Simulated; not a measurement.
Single-point calculation, with input and output: ZnCd2Se3

- system: ZnCd2Se3 (6 atoms in the cell)
- method: DFT PBE, scalar-relativistic, plane waves, PAW, no spin polarisation

The structure was made by a generator, so it may or may not be a known phase.

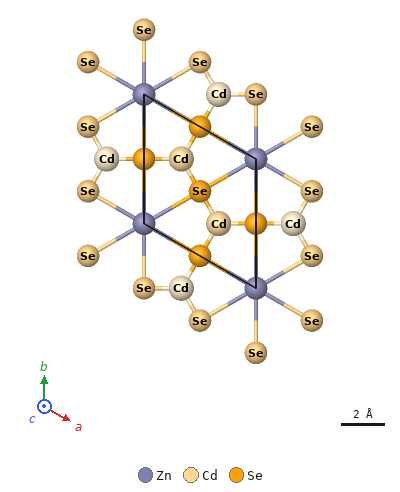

*The structure as given in the input (ball-and-stick view of the cell of the calculation, along the c axis; neighbours outside the cell are drawn fainter). An atom can appear more than once, as a periodic image.*

### The input
```yaml
crystal:
  lattice:
    - [6.09377647, 0.0, 0.0]
    - [-3.04688824, 5.27736523, 0.0]
    - [0.0, 0.0, 4.46196649]
  atoms:
    - { symbol: Zn, position: [0.0, 0.0, 0.5] }
    - { symbol: Cd, position: [0.33333333, 0.66666667, 0.5] }
    - { symbol: Cd, position: [0.66666667, 0.33333333, 0.5] }
    - { symbol: Se, position: [0.5, 0.0, 0.5] }
    - { symbol: Se, position: [0.0, 0.5, 0.5] }
    - { symbol: Se, position: [0.5, 0.5, 0.5] }
basis:
  ecutwfc: 420
kpoints:
  mp_grid: { grid: [3, 3, 4] }
hamiltonian:
  xc: pbe
scf:
  occupations: { method: gaussian, width: 0.1 }
  lower_state_search: "off"
output:
  forces: true
  stress: true
  eigenvalues: true
```

Machine: 1 thread of Intel Xeon @ 2.50GHz (Skylake/Cascade Lake), 189 GiB of memory available, shared host.

Launched with:
```bash
dft run input.yaml --threads 1 --pin off --max-ram 2560MiB --backend cpu --events-out ev --progress --plain --runs-dir out
```

### Output
```
Engine: dft, x86_64-unknown-linux-gnu
Pseudopotentials: kind: paw
Pseudopotential: Zn, paw, valence charge 12, recommended cutoff 420 eV (normal), Zn.paw
Pseudopotential: Cd, paw, valence charge 20, recommended cutoff 420 eV (normal), Cd.paw
Pseudopotential: Se, paw, valence charge 16, recommended cutoff 420 eV (normal), Se.paw
Functional definition: PBE
  parameter kappa = 0.804
  parameter beta = 0.06672455060314922
  exchange = pbe_x(kappa = kappa, mu = beta*pi^2/3)
  correlation = pbe_c(beta = beta)
Crystal: 6 atoms, lattice volume = 143.493 Å³
Basis set: ecut = 420 eV, 2805 PW (Γ), exchange–correlation on 90×90×60 points (8 copies of the dense FFT grid, shifted against one another)
Bands: 60, of which v1, the nominal top of the filled ones, is band 50 counted from 1 (49 counted from 0)
Symmetry: 24 space group operations
Space group: P6/mmm (ITA 191), of the structure as read, at distance tolerance 5.2e-5 Å
k-points: 9 of 36
Non-local potential: Zn, projectors of the file, l = 0: 2, l = 1: 2, l = 2: 3, l = 3: 1
Non-local potential: Cd, projectors of the file, l = 0: 3, l = 1: 2, l = 2: 2, l = 3: 1
Non-local potential: Se, projectors of the file, l = 0: 2, l = 1: 2, l = 2: 3, l = 3: 1
PAW form: soft (Blöchl's): semilocal exchange-correlation on the pseudo side does not see the compensation charge
PAW one-centre angular grid: Zn, 590 points (default); XC on 64 Gauss nodes
PAW one-centre angular grid: Cd, 590 points (default); XC on 64 Gauss nodes
PAW one-centre angular grid: Se, 590 points (default); XC on 64 Gauss nodes
Initial density: superposition of atomic densities (neutral atoms: chi_scale 0, normalization atom), corrected by the library's trained network
Initial wavefunctions: pseudopotential atomic-orbital guess
Functional: x = pbe(κ = 0.804, μ = 0.2195149727645171), c = pbe(β = 0.06672455060314922)
SCF iter   1: F=—  HF=-36184.663651 eV  |F-HF|=—  |Δ(HF+E_count)|=         —  Δρ=1.04e-2  dr2=2.43e-1  ethr=1.77e-3  ⟨swp⟩=6.8  Hψ=2443  notcnv=0  defer=13
preconditioner: auto → LDOS  [insulator: Δε(μ)=0.124 eV  Ē_g=14.356 eV  σ=0.100 eV  W_gap=0.62  n_scr=44 (ndim 8)  ℏωp=22.8 eV  f_vac=0.295  D(μ)=2.50/eV (n_scr^D=8)  ε∞_Penn≈3.5  β→1.0]
SCF iter   2: F=—  HF=-36184.643738 eV  |F-HF|=—  |Δ(HF+E_count)|=   1.99e-2  Δρ=5.39e-3  dr2=5.06e-2  ethr=2.43e-4  ⟨swp⟩=2.3  Hψ=1045  notcnv=0  defer=30
SCF iter   3: F=—  HF=-36184.630035 eV  |F-HF|=—  |Δ(HF+E_count)|=   1.37e-2  Δρ=2.06e-3  dr2=7.75e-3  ethr=5.06e-5  ⟨swp⟩=2.0  Hψ=1008  notcnv=0  defer=30
SCF iter   4: F=—  HF=-36184.626168 eV  |F-HF|=—  |Δ(HF+E_count)|=   3.87e-3  Δρ=5.39e-4  dr2=8.66e-4  ethr=7.75e-6  ⟨swp⟩=2.0  Hψ=902  notcnv=0  defer=21
automatic band count: iteration 4 solves 59 bands in place of 60: the levels show a gap, and the empty bands left out lie too high to hold charge; the band table lists the bands solved (type scf.n_extra_bands for more)
SCF iter   5: F=—  HF=-36184.625779 eV  |F-HF|=—  |Δ(HF+E_count)|=   3.90e-4  Δρ=2.18e-4  dr2=7.70e-5  ethr=8.66e-7  ⟨swp⟩=2.0  Hψ=990  notcnv=0  defer=21
SCF iter   6: F=—  HF=-36184.625777 eV  |F-HF|=—  |Δ(HF+E_count)|=   1.50e-6  Δρ=1.99e-4  dr2=3.19e-5  ethr=7.70e-8  ⟨swp⟩=3.1  Hψ=1037  notcnv=0  defer=13
automatic band count: iteration 6 solves 58 bands in place of 59: the levels show a gap, and the empty bands left out lie too high to hold charge; the band table lists the bands solved (type scf.n_extra_bands for more)
SCF iter   7: F=—  HF=-36184.625765 eV  |F-HF|=—  |Δ(HF+E_count)|=   1.25e-5  Δρ=4.71e-5  dr2=2.93e-6  ethr=3.19e-8  ⟨swp⟩=2.0  Hψ=603  notcnv=0  defer=13
SCF iter   8: F=—  HF=-36184.625765 eV  |F-HF|=—  |Δ(HF+E_count)|=   4.19e-7  Δρ=1.97e-5  dr2=5.36e-7  ethr=2.93e-9  ⟨swp⟩=2.0  Hψ=745  notcnv=0  defer=13
SCF iter   9: F=-36184.625765 eV  HF=-36184.625765 eV  |F-HF|=2.33e-8  |Δ(HF+E_count)|=   2.05e-8  Δρ=4.33e-6  dr2=2.57e-8  ethr=1.00e-10  ⟨swp⟩=9.4  Hψ=2357  notcnv=0
SCF 1 converged in 9 iterations: F = -36184.625765 eV  dr2 = 2.57e-8
  greatest PAW one-centre occupation: 1.004 electrons in one spin orbital (limit 2), on the Cd atom at site 2 (counted from 0), in its partial waves of l = 1
```

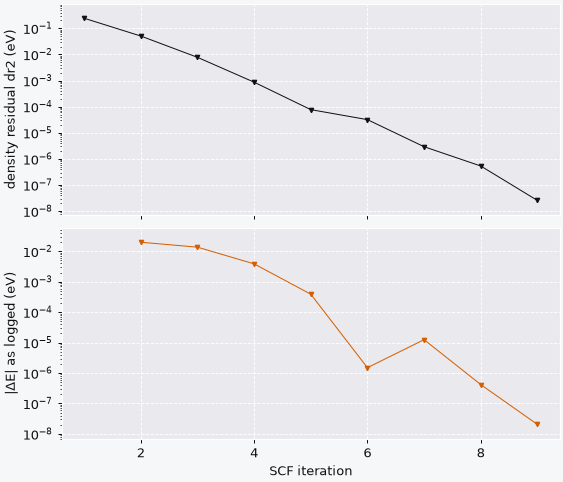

*Convergence of the self-consistent field: density residual dr2 and size of the energy change against the SCF iteration.*

The residual falls at every step.

```
SCF converged after 9 iterations
Free energy (F): -36184.625765 eV
Harris-Foulkes:  -36184.625765 eV  (|F-HF|=2.33e-8)
Internal energy: -36184.605933 eV  (E = F + TS)
E sigma→0 (E₀):  -36184.615849 eV
Entropy (-TS):   -0.019833 eV (-3.305 meV/atom)
Fermi energy:    10.457258 eV
--- Per-component energies (eV) ---
  E_band       = -2264.326496
  E_kinetic    = 1596.336836
  E_local      = -23067.869891  (includes V_loc(G=0)·N_el)
  E_nonlocal   = -1112.124416
  E_hartree    = 10969.989672
  E_xc         = -839.331875
  E_vxc        = -836.756661  (∫ρ·V_xc dr)
  E_paw        = -15712.027360  (= ΣΔE_a)
  E_vpaw       = -783.887850  (= ΣTr[D̂ρ^β])
  E_aug_tail   = -0.001988  (compensation charges beyond the density's cutoff)
  E_ewald      = -8019.576910
  E_smearing   = -0.019833  (= −TS)
  E_closure    = 0.000000  (closes the sum)
  Σ components = -36184.625765   (vs F -36184.625765, Δ=0.00e0)
--- Forces (eV/Å), atoms counted from 1 ---
  atom   1  Zn     0.00000000     0.00000000     0.00000000
  atom   2  Cd    -0.00000000     0.00000000     0.00000000
  atom   3  Cd     0.00000000    -0.00000000     0.00000000
  atom   4  Se    -0.00000000     0.00000000     0.00000000
  atom   5  Se     0.00000000     0.00000000     0.00000000
  atom   6  Se     0.00000000    -0.00000000     0.00000000
  max |Σ_I F_I| component: 3.70e-17 eV/Å
--- Stress (GPa, compression-positive) ---
      219.202042      -0.000000       0.000000
       -0.000000     219.202042      -0.000000
        0.000000      -0.000000       0.181590
  P = ⅓ Tr σ = 146.1952 GPa (1461.952 kbar)
--- Band table (eV; the first three rows and the last of 9) ---
  k-point 0: bands = ["-97.4727", "-97.4504", "-59.3256", "-59.3256", "-59.1878", "-59.1878", "-57.9281", "-57.9189", "-40.1628", "-40.0459", "-40.0459", "-39.7780", "-39.7776", "-39.7776", "-39.7582", "-39.7582", "-39.7280", "-39.2019", "-39.2019", "-39.2018", "-39.2002", "-39.1991", "-39.1991", "-8.9790", "-8.2595", "-8.2595", "-6.5997", "-6.5997", "-5.0367", "-4.1989", "-4.1989", "-3.5496", "-3.5496", "-1.8912", "-1.1181", "-1.1181", "1.3729", "3.3841", "3.3841", "3.5210", "3.5532", "3.5532", "3.6196", "3.6196", "4.3773", "7.2070", "7.9674", "8.7027", "8.7027", "11.5271", "11.5271", "12.2585", "12.4978", "15.1001", "16.1142", "16.1142", "16.6977", "16.6977"]
  k-point 1: bands = ["-97.4727", "-97.4504", "-59.3256", "-59.3256", "-59.1879", "-59.1879", "-57.9282", "-57.9189", "-40.1628", "-40.0459", "-40.0459", "-39.7780", "-39.7776", "-39.7776", "-39.7582", "-39.7582", "-39.7280", "-39.2019", "-39.2019", "-39.2018", "-39.2002", "-39.1991", "-39.1991", "-8.9669", "-8.2534", "-8.2534", "-6.5991", "-6.5991", "-5.0355", "-4.2113", "-4.2113", "-3.5543", "-3.5543", "-1.8108", "-1.0924", "-1.0924", "1.4883", "3.4298", "3.4298", "3.5319", "3.5488", "3.5488", "3.6202", "3.6202", "3.8856", "7.4460", "7.9858", "8.3349", "8.3349", "11.1641", "11.5849", "11.5849", "12.9269", "14.4708", "14.9535", "14.9535", "17.4459", "17.4459"]
  k-point 2: bands = ["-97.4727", "-97.4504", "-59.3256", "-59.3256", "-59.1879", "-59.1879", "-57.9282", "-57.9189", "-40.1628", "-40.0459", "-40.0459", "-39.7780", "-39.7776", "-39.7776", "-39.7582", "-39.7582", "-39.7279", "-39.2019", "-39.2019", "-39.2018", "-39.2002", "-39.1990", "-39.1990", "-8.9546", "-8.2473", "-8.2473", "-6.5984", "-6.5984", "-5.0341", "-4.2235", "-4.2235", "-3.5589", "-3.5589", "-1.7232", "-1.0664", "-1.0664", "1.6115", "3.4438", "3.4795", "3.4795", "3.5415", "3.5415", "3.5492", "3.6209", "3.6209", "7.7248", "8.0043", "8.0188", "8.0188", "10.3674", "11.6515", "11.6515", "12.2178", "14.1888", "14.1888", "16.0084", "17.5325", "17.8176"]
  k-point 8: bands = ["-97.4616", "-97.4616", "-59.3217", "-59.2569", "-59.2569", "-59.1918", "-57.9236", "-57.9236", "-40.0996", "-40.0996", "-40.0308", "-39.7929", "-39.7823", "-39.7823", "-39.7582", "-39.7431", "-39.7431", "-39.2019", "-39.2010", "-39.2010", "-39.2004", "-39.2004", "-39.1991", "-8.5938", "-8.5938", "-8.3850", "-6.1823", "-5.9033", "-5.9033", "-4.2376", "-3.9197", "-3.9197", "-3.5449", "-2.1748", "-1.6832", "-1.6832", "3.1107", "3.1107", "3.5167", "3.5167", "3.5414", "3.9663", "3.9663", "5.1035", "5.1035", "6.0928", "7.3671", "7.8732", "8.6290", "8.6290", "10.9949", "11.2601", "13.8593", "13.8593", "14.2073", "14.2073", "15.7690", "15.7690"]
```

### Results in brief

```tsv
quantity	value
outcome	converged
space group (tolerance 0.01 Å)	P6/mmm (191)
electrons treated	100
free energy	−36184.6258 eV
Fermi energy	10.457 eV
gap on the k-point mesh	none (metallic)
pressure	146.20 GPa
largest force (length of the vector)	under 0.001 eV/Å
wall time	10 s
peak memory	0.47 GiB
```
